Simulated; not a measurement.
# Thickness series of a CoSi2/CaF2/CoSi2 junction, part 2 of 6

How fast does the current through CoSi2/CaF2/CoSi2 fall with each added layer? Both electrodes are CoSi2 fluorite(111) turned by 180 degrees (type B); the barrier is CaF2 fluorite(111) (whole trilayers). In the first transport cell, after relaxation, the nearest pair of electrode and barrier is Si–F at 2.73 Å, along the normal, too long for a bond, at the lower face and Si–F at 2.73 Å, along the normal, too long for a bond, at the upper one. A gap without bonds adds to the barrier. All share a net of side 3.79 Å, which strains the lower electrode by +0.0 % and the barrier by -2.7 %, against typed lattice constants near PBE's. The first steps treat the bulk electrodes alone.

PBE DFT, plane waves, PAW files (the session's first sound run).

So far. Step 2 (Layer spacing of the electrode): Little changed from the start: no atom moved by 0.005 Å and no cell edge by 0.1 %.

## 3. Relaxation

System of this step: CoSi2/CaF2/CoSi2. The cell holds 17 atoms: 6 Si, 2 Co, 6 F and 3 Ca. Cell: a = 3.790 Å, b = 3.790 Å, c = 33.754 Å, α = 90.0°, β = 90.0°, γ = 120.0°. Vacuum lies along c.

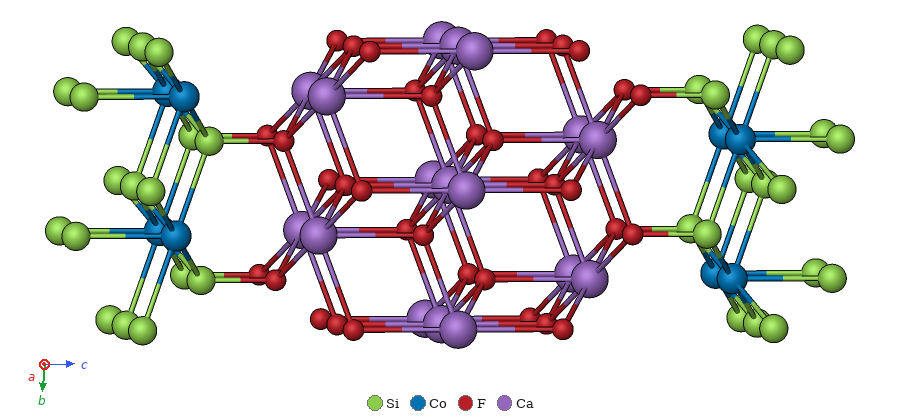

The cell of this step (silicon green, cobalt blue, fluorine red, calcium purple). Bonds to atoms that aren't drawn are left out. 2×2×1 cells are drawn. Some periodic images of atoms are drawn too.

The starting distances are typed guesses, too rough for a quantity that is exponential in distance. A short slab in vacuum serves: only the barrier and the layers next to it are taken over, and later cells can add or drop layers in the barrier's middle. The dipole correction removes the field that unlike faces would set up across the vacuum.

input.yaml reads:

```yaml
crystal:
  lattice:
    - [3.79, 0.0, 0.0]
    - [-1.895, 3.2822362803, 0.0]
    - [0.0, 0.0, 33.7539868031]
  atoms:
    - { symbol: Si, position: [0.66666667, 0.33333333, 0.2370090398] }
    - { symbol: Si, position: [0.0, 0.0, 0.2828502946] }
    - { symbol: Co, position: [0.66666667, 0.33333333, 0.3057709221] }
    - { symbol: Si, position: [0.33333333, 0.66666667, 0.3286915495] }
    - { symbol: F, position: [0.33333333, 0.66666667, 0.3799447543] }
    - { symbol: Ca, position: [0.66666667, 0.33333333, 0.4039558035] }
    - { symbol: F, position: [0.0, 0.0, 0.4279668526] }
    - { symbol: F, position: [0.66666667, 0.33333333, 0.4759889509] }
    - { symbol: Ca, position: [0.0, 0.0, 0.5] }
    - { symbol: F, position: [0.33333333, 0.66666667, 0.5240110491] }
    - { symbol: F, position: [0.0, 0.0, 0.5720331474] }
    - { symbol: Ca, position: [0.33333333, 0.66666667, 0.5960441965] }
    - { symbol: F, position: [0.66666667, 0.33333333, 0.6200552457] }
    - { symbol: Si, position: [0.66666667, 0.33333333, 0.6713084505] }
    - { symbol: Co, position: [0.33333333, 0.66666667, 0.6942290779] }
    - { symbol: Si, position: [0.0, 0.0, 0.7171497054] }
    - { symbol: Si, position: [0.33333333, 0.66666667, 0.7629909602] }
kpoints:
  mp_grid: { grid: [8, 8, 1] }
scf:
  occupations: { method: fermi_dirac, width: 0.1 }
  max_iter: 150
hamiltonian:
  xc: pbe
efield:
  axis: 3
  dipole_correction: true
relax:
  f_tol: 0.04
  max_steps: 60
output:
  forces: true
```

The run is started by

```bash
$ dft run input.yaml --threads 8 --pin off --max-ram 24576MiB --backend cpu --events-out ev --progress --plain --runs-dir out
```

Numbers of over 12 decimals in the logs are rounded to 6 here.

The log of the run:

```text
[...]
Crystal: 17 atoms, lattice volume = 419.889 Å³
Basis set: ecut = 420 eV, 8225 PW (Γ), exchange–correlation on 54×54×480 points (8 copies of the dense FFT grid, shifted against one another)
Bands: 82, of which v1, the nominal top of the filled ones, is band 65 counted from 1 (64 counted from 0)
Symmetry: 6 space group operations
k-points: 10 of 64 (time reversal used)
[...]
SCF iter   1: F=—  HF=-24383.226682 eV  |F-HF|=—  |Δ(HF+E_count)|=         —  Δρ=4.42e-3  dr2=1.36e-1  ethr=1.77e-3  p=-0.000 e·Å  D=-5.41e-14 V/Å  ΔV_dip=0.00 eV  dr2_dipole=1.15e-6  V_vac-E_F(+/−)=5.18/5.18 eV  ⟨swp⟩=15.2  Hψ=5590  notcnv=0  defer=8
efield: sawtooth ramp at fractional position 0.9500 (placed from the atoms, in the widest stretch of the axis that holds none; the zero of the levels goes with the place), width 0.1000; the density the first Hamiltonian is built on has a dipole p = -0.000 e·Å; the dipole correction subtracts the counter field D = -5.41e-14 V/Å, which shifts the + side's vacuum level by +0.00 eV against the − side's; the planar-averaged density in the ramp window peaks in size at 4.8e-5 e/Å³
[...]
SCF iter   2: F=—  HF=-24383.248585 eV  |F-HF|=—  |Δ(HF+E_count)|=   2.19e-2  Δρ=4.92e-3  dr2=1.73e-1  ethr=1.05e-4  p=-0.000 e·Å  D=-6.52e-5 V/Å  ΔV_dip=0.00 eV  dr2_dipole=1.34e-6  V_vac-E_F(+/−)=5.52/5.52 eV  ⟨swp⟩=5.2  Hψ=2234  notcnv=0  defer=22
[...]
SCF iter   6: F=-24383.195140 eV  HF=-24383.195151 eV  |F-HF|=1.19e-5  |Δ(HF+E_count)|=   5.82e-6  Δρ=7.56e-5  dr2=2.21e-5  ethr=3.08e-8  p=-0.000 e·Å  D=-4.43e-8 V/Å  ΔV_dip=0.00 eV  dr2_dipole=2.44e-9  V_vac-E_F(+/−)=5.45/5.45 eV  ⟨swp⟩=3.2  Hψ=3387  notcnv=0
SCF 1 converged in 6 iterations: F = -24383.195140 eV  dr2 = 2.21e-5
[...]
relax step   1: F+E_penalty+E_count = -24383.19513956 eV  Δ(F+E_penalty+E_count) = +0.000e0 eV  max|allowed force component| = 2.935e0 eV/Å  Δτ_max = 0.0000 Å  (6 SCF iters, dr2 threshold 4.00e-5 eV, accepted)
[...]
SCF iter   1: F=—  HF=-24383.508979 eV  |F-HF|=—  |Δ(HF+E_count)|=         —  Δρ=2.87e-3  dr2=3.56e-1  ethr=2.27e-4  p=-0.000 e·Å  D=-4.43e-8 V/Å  ΔV_dip=0.00 eV  dr2_dipole=1.99e-9  V_vac-E_F(+/−)=5.53/5.53 eV  ⟨swp⟩=1.5  Hψ=2917  notcnv=0  defer=19
efield: sawtooth ramp at fractional position 0.9500 (handed on by an earlier solve), width 0.1000; the density the first Hamiltonian is built on has a dipole p = -0.000 e·Å; the dipole correction subtracts the counter field D = -4.43e-8 V/Å, which shifts the + side's vacuum level by +0.00 eV against the − side's; the planar-averaged density in the ramp window peaks in size at 1.2e-6 e/Å³
eigensolver tolerance schedule calibrated: the retry pair's looser diagonalisation under-reported the residual by θ = 0.17 (0.15/decade); ethr = c·dr2/N_el runs at the constant in force after the calibration composes with the one it found (an armed cap, an earlier calibration), c = 4.4e-2
[...]
SCF iter   2: F=—  HF=-24383.490856 eV  |F-HF|=—  |Δ(HF+E_count)|=   1.81e-2  Δρ=5.02e-3  dr2=2.14e-1  ethr=1.19e-4  p=-0.000 e·Å  D=-2.53e-7 V/Å  ΔV_dip=0.00 eV  dr2_dipole=3.98e-10  V_vac-E_F(+/−)=5.48/5.48 eV  ⟨swp⟩=5.2  Hψ=2519  notcnv=0  defer=14
[...]
SCF iter   6: F=-24383.459182 eV  HF=-24383.459181 eV  |F-HF|=7.54e-7  |Δ(HF+E_count)|=   1.36e-6  Δρ=6.85e-5  dr2=1.67e-5  ethr=3.35e-8  p=-0.000 e·Å  D=-2.01e-7 V/Å  ΔV_dip=0.00 eV  dr2_dipole=4.95e-12  V_vac-E_F(+/−)=5.47/5.47 eV  ⟨swp⟩=3.1  Hψ=3169  notcnv=0
SCF 2 converged in 6 iterations: F = -24383.459182 eV  dr2 = 1.67e-5
[...]
relax step   2: F+E_penalty+E_count = -24383.45918172 eV  Δ(F+E_penalty+E_count) = -2.640e-1 eV  max|allowed force component| = 1.947e0 eV/Å  Δτ_max = 0.0606 Å  (6 SCF iters, dr2 threshold 1.00e-4 eV, accepted)
[...]
SCF iter   7: F=-24383.892023 eV  HF=-24383.892018 eV  |F-HF|=4.62e-6  |Δ(HF+E_count)|=   3.28e-6  Δρ=4.30e-5  dr2=5.97e-6  ethr=7.69e-8  p=0.000 e·Å  D=6.66e-8 V/Å  ΔV_dip=-0.00 eV  dr2_dipole=3.17e-12  V_vac-E_F(+/−)=5.43/5.43 eV  ⟨swp⟩=3.1  Hψ=3191  notcnv=0
SCF 3 converged in 7 iterations: F = -24383.892023 eV  dr2 = 5.97e-6
relax step   3: F+E_penalty+E_count = -24383.89202292 eV  Δ(F+E_penalty+E_count) = -4.328e-1 eV  max|allowed force component| = 7.384e-1 eV/Å  Δτ_max = 0.1690 Å  (7 SCF iters, dr2 threshold 1.00e-4 eV, accepted)
[...]
relax step   4: F+E_penalty+E_count = -24384.07055034 eV  Δ(F+E_penalty+E_count) = -1.785e-1 eV  max|allowed force component| = 3.302e-1 eV/Å  Δτ_max = 0.1972 Å  (7 SCF iters, dr2 threshold 7.85e-5 eV, accepted)
[...]
relax step   5: F+E_penalty+E_count = -24384.07632920 eV  Δ(F+E_penalty+E_count) = -5.779e-3 eV  max|allowed force component| = 9.241e-1 eV/Å  Δτ_max = 0.2000 Å  (8 SCF iters, dr2 threshold 1.57e-5 eV, accepted)
[...]
relax step   6: F+E_penalty+E_count = -24384.15947050 eV  Δ(F+E_penalty+E_count) = -8.314e-2 eV  max|allowed force component| = 2.641e-1 eV/Å  Δτ_max = 0.0689 Å  (6 SCF iters, dr2 threshold 1.00e-4 eV, accepted)
[...]
relax step   7: F+E_penalty+E_count = -24384.19743680 eV  Δ(F+E_penalty+E_count) = -3.797e-2 eV  max|allowed force component| = 6.727e-2 eV/Å  Δτ_max = 0.1946 Å  (9 SCF iters, dr2 threshold 5.69e-6 eV, accepted)
[...]
relax step   8: F+E_penalty+E_count = -24384.21084380 eV  Δ(F+E_penalty+E_count) = -1.341e-2 eV  max|allowed force component| = 7.052e-2 eV/Å  Δτ_max = 0.1955 Å  (11 SCF iters, accepted)
[...]
relax step   9: F+E_penalty+E_count = -24384.21581020 eV  Δ(F+E_penalty+E_count) = -4.966e-3 eV  max|allowed force component| = 4.156e-2 eV/Å  Δτ_max = 0.0943 Å  (10 SCF iters, accepted)
SCF iter   1: F=—  HF=-24384.222668 eV  |F-HF|=—  |Δ(HF+E_count)|=         —  Δρ=2.56e-3  dr2=4.43e-2  ethr=4.44e-4  p=0.000 e·Å  D=3.33e-8 V/Å  ΔV_dip=-0.00 eV  dr2_dipole=8.35e-10  V_vac-E_F(+/−)=5.21/5.21 eV  ⟨swp⟩=3.2  Hψ=1637  notcnv=0  defer=58
[...]
SCF iter   8: F=-24384.217206 eV  HF=-24384.217206 eV  |F-HF|=2.93e-7  |Δ(HF+E_count)|=   2.22e-7  Δρ=3.45e-6  dr2=2.70e-8  ethr=7.69e-11  p=0.000 e·Å  D=1.06e-7 V/Å  ΔV_dip=-0.00 eV  dr2_dipole=1.23e-14  V_vac-E_F(+/−)=5.22/5.22 eV  ⟨swp⟩=5.0  Hψ=3042  notcnv=0
SCF 10 converged in 8 iterations: F = -24384.217206 eV  dr2 = 2.70e-8
relax step  10: F+E_penalty+E_count = -24384.21720595 eV  Δ(F+E_penalty+E_count) = -1.396e-3 eV  max|allowed force component| = 1.671e-2 eV/Å  Δτ_max = 0.0394 Å  (8 SCF iters, accepted)
SCF converged after 8 iterations
Free energy (F): -24384.217206 eV
[...]
Internal energy: -24384.096788 eV  (E = F + TS)
E sigma→0 (E₀):  -24384.156997 eV
Entropy (-TS):   -0.120418 eV (-7.083 meV/atom)
Fermi energy:    2.972471 eV
Dipole field:    D = 0.000000 V/Å  (p = 0.000000 e·Å, saw-weighted, corrected)
Work function:   Φ+ = 5.2156 eV   Φ− = 5.2156 eV
Levels:          The Fermi level and band energies are counted from a zero that moves with the ramp; work functions are not
[...]
--- Forces (eV/Å), atoms counted from 1 ---
  atom   1  Si     0.00000000    -0.00000000    -0.00113960
  atom   2  Si    -0.00000000     0.00000000     0.00712474
  atom   3  Co     0.00000000     0.00000000     0.00372843
  atom   4  Si     0.00000000     0.00000000    -0.01022667
  atom   5  F     -0.00000000    -0.00000000     0.00875728
  atom   6  Ca     0.00000000     0.00000000    -0.01671111
  atom   7  F      0.00000000     0.00000000     0.00565809
  atom   8  F     -0.00000000    -0.00000000     0.00407530
  atom   9  Ca     0.00000000     0.00000000     0.00003864
  atom  10  F      0.00000000     0.00000000    -0.00410996
  atom  11  F      0.00000000    -0.00000000    -0.00567453
  atom  12  Ca    -0.00000000    -0.00000000     0.01669368
  atom  13  F     -0.00000000     0.00000000    -0.00872219
  atom  14  Si     0.00000000    -0.00000000     0.01022980
  atom  15  Co     0.00000000    -0.00000000    -0.00373421
  atom  16  Si    -0.00000000    -0.00000000    -0.00712351
  atom  17  Si     0.00000000     0.00000000     0.00113522
  max |Σ_I F_I| component: 6.00e-7 eV/Å
--- Relaxed structure (10 steps of the walk, 10 accepted, 0 SCFs on fresh bases) ---
  F+E_penalty+E_count = -24384.21720595 eV   max|allowed force component| = 1.671e-2 eV/Å
  atoms:
    - { symbol: Si, position: [0.666667, 0.333333, 0.210510] }
    - { symbol: Si, position: [-5.9757670882645306e-18, -1.1951534176529063e-17, 0.251447] }
    - { symbol: Co, position: [0.666667, 0.333333, 0.277804] }
    - { symbol: Si, position: [0.333333, 0.666667, 0.297851] }
    - { symbol: F, position: [0.333333, 0.666667, 0.378591] }
    - { symbol: Ca, position: [0.666667, 0.333333, 0.403159] }
    - { symbol: F, position: [0, 0, 0.428073] }
    - { symbol: F, position: [0.666667, 0.333333, 0.475078] }
    - { symbol: Ca, position: [0, 0, 0.500000] }
    - { symbol: F, position: [0.333333, 0.666667, 0.524922] }
    - { symbol: F, position: [0, 0, 0.571926] }
    - { symbol: Ca, position: [0.333333, 0.666667, 0.596841] }
    - { symbol: F, position: [0.666667, 0.333333, 0.621408] }
    - { symbol: Si, position: [0.666667, 0.333333, 0.702149] }
    - { symbol: Co, position: [0.333333, 0.666667, 0.722196] }
    - { symbol: Si, position: [5.9758208196781005e-18, 1.1951641639356196e-17, 0.748554] }
    - { symbol: Si, position: [0.333333, 0.666667, 0.789491] }
```

The job ended after 40 s (8 threads of Arm Neoverse V2, shared host; peak memory 1.6 GiB; 5.1 min of CPU time).

Step by step:

```csv
step,energy less that of the first step (eV),largest force component (eV/Å)
1,0.0000,2.9352
2,-0.2640,1.9466
3,-0.6969,0.7384
4,-0.8754,0.3302
5,-0.8812,0.9241
6,-0.9643,0.2641
7,-1.0023,0.0673
8,-1.0157,0.0705
9,-1.0207,0.0416
10,-1.0221,0.0167
```

The run keeps the 6 symmetry operations that it works with, so distortions that break them were not tested.

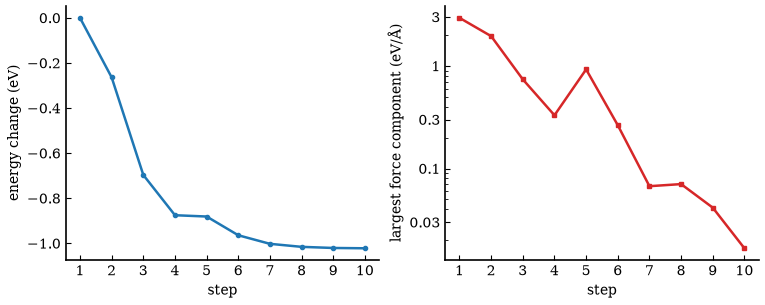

Energy and largest force along the relaxation.

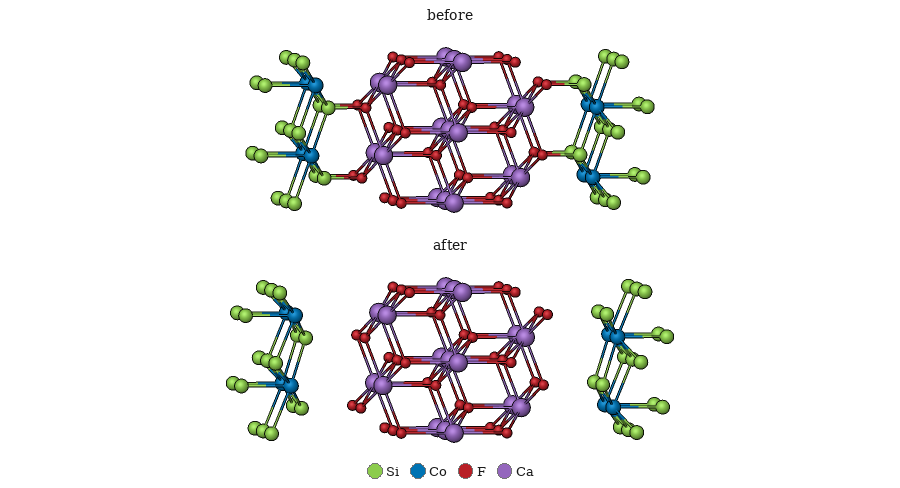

The structure before and after the relaxation, drawn at the same scale. Bonds to atoms that aren't drawn are left out.

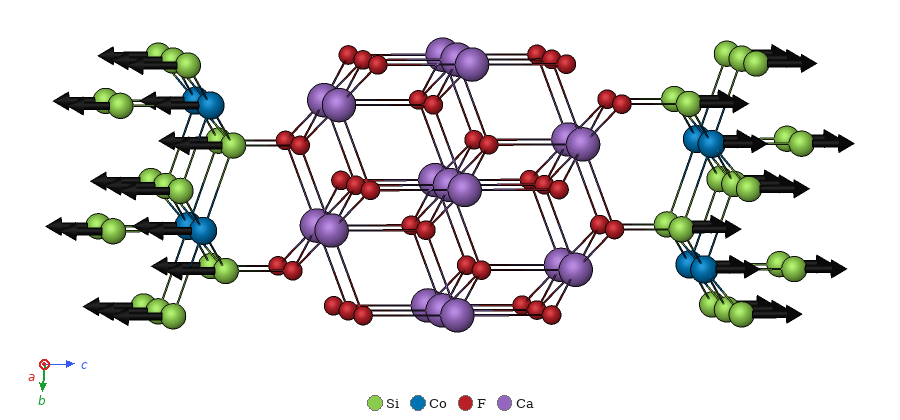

Displacements in the relaxation, exaggerated; the longest in the cell stands for 1.06 Å. Bonds to atoms that aren't drawn are left out. 2×2×1 cells are drawn. Some periodic images of atoms are drawn too.

The atoms that moved most (Å):

```csv
atom,dx,dy,dz,length
Si16,0.000,0.000,1.060,1.060
Si2,0.000,0.000,-1.060,1.060
Si14,0.000,0.000,1.041,1.041
Si4,0.000,0.000,-1.041,1.041
Co15,0.000,0.000,0.944,0.944
Co3,0.000,0.000,-0.944,0.944
Si17,0.000,0.000,0.894,0.894
Si1,0.000,0.000,-0.894,0.894
```

This step gave:

* free energy: -24384.2172 eV
* Fermi energy: 2.972 eV
* work function, upper face: 5.216 eV
* work function, lower face: 5.216 eV
* dipole moment: 4.86e-7 e·Å
* dipole field: 2.10e-7 V/Å

The largest force component on a free atom ends at 0.017 eV/Å. The work functions of the outer faces are 5.22 and 5.22 eV.

(Part 2 of 6 ends here.)

[Logs are printed without paths, hosts, clocks, repeated set-up lines and the standing remarks that a program may print on its own settings, such as how far it seeks lower states.]

[Hosts, paths, dates, database ids (printed as entryN), source tags and the programs' standing remarks are cut or masked in the printed files.]
